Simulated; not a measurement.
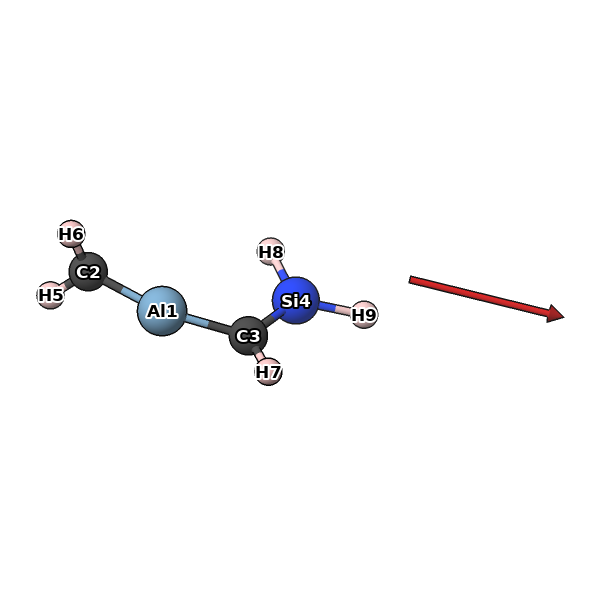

The arrow beside the molecule shows the direction of the dipole moment, from the negative to the positive end (its length means nothing). The computed structure is the end point of a PBE0-D4/def2-TZVP optimisation. No frequency run is at hand to confirm it as a minimum. Method: RKS PBE0-D4/def2-TZVP.

Estimate the dipole moment.

4.24 D; it points from the side of H5, H6 to the side of H9 (the outermost atoms at the two ends).

Cost: the PBE0-D4/def2-TZVP run behind this (9 atoms in its input) took 50 s on 2 threads of AMD EPYC 7B13. The host was shared, so the time is rough. The program was a development build.
